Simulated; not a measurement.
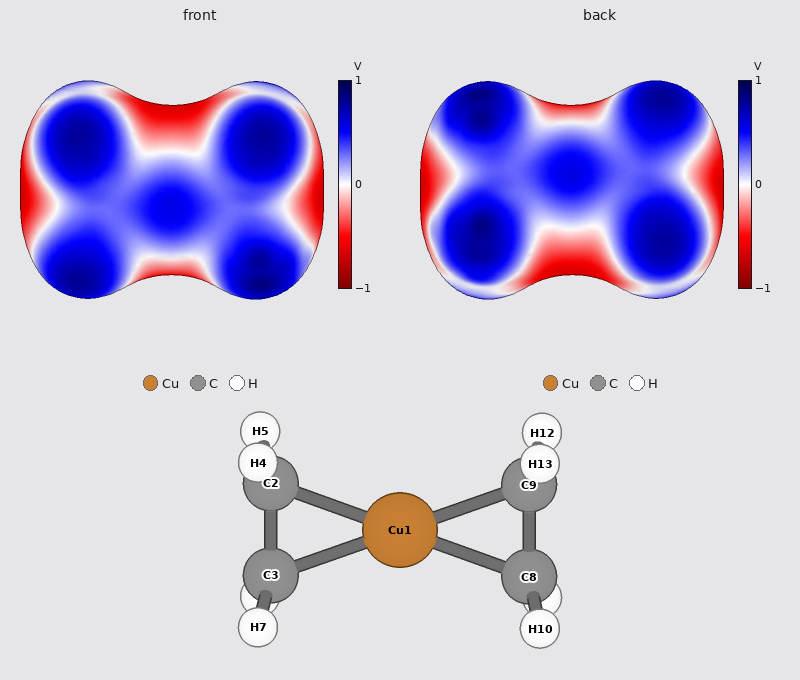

*C4H8Cu (Cu(C2H4)2) (doublet). The molecular electrostatic potential painted on the density surface at 0.002 e/bohr³, seen from the front and from behind; the colour scale runs from red (negative) to blue (positive). The bare structure is drawn below in the same view.*

Geometry: B3LYP-D4/def2-SVP.

These are results of UKS PBE0-D4/def2-TZVP, not measurements.

Input

```
crystal:
  periodic: [false, false, false]
  atoms:
    - {symbol: Cu, position_ang: [-0.000180, -0.000740, 0.000001]}
    - {symbol: C, position_ang: [0.120298, 0.699344, 1.918129]}
    - {symbol: C, position_ang: [-0.121790, -0.691884, 1.921244]}
    - {symbol: H, position_ang: [1.128412, 1.090591, 2.091550]}
    - {symbol: H, position_ang: [-0.696611, 1.408181, 2.090329]}
    - {symbol: H, position_ang: [-1.129996, -1.082298, 2.095983]}
    - {symbol: H, position_ang: [0.695019, -1.399899, 2.097244]}
    - {symbol: C, position_ang: [-0.120128, -0.699354, -1.918641]}
    - {symbol: C, position_ang: [0.121622, 0.691936, -1.920727]}
    - {symbol: H, position_ang: [0.697014, -1.407821, -2.091244]}
    - {symbol: H, position_ang: [-1.128088, -1.090720, -2.092669]}
    - {symbol: H, position_ang: [-0.695345, 1.399884, -2.096276]}
    - {symbol: H, position_ang: [1.129762, 1.082781, -2.094904]}
basis:
  gaussian: {orbitals: def2-TZVP, initial_orbitals: start.molden}
magnetization: {spin_polarized: true, initial_magnetization: 1}
hamiltonian: {xc: pbe0, dispersion: d4}
scf: {omitted_lower_state_checks: [starts]}
output: {forces: true, orbitals: {seedname: orbitals}}
```

Run with:

```sh
dft run in.yaml --threads 4 --pin off --events-out ev --progress --plain --max-ram 8704MiB
```

Question: Where is the surface potential most negative and most positive?

Answer: The most negative region (about −0.7 V, or −16 kcal/mol for a unit charge) lies over C2, C3, C8 and C9, the most positive (about +0.8 V, or +18 kcal/mol for a unit charge) over the H atoms.

The PBE0-D4/def2-TZVP single point behind this (13 atoms in its input) took 9.5 s on 4 threads of Arm Neoverse V1. The host was shared, and the program was a development build.
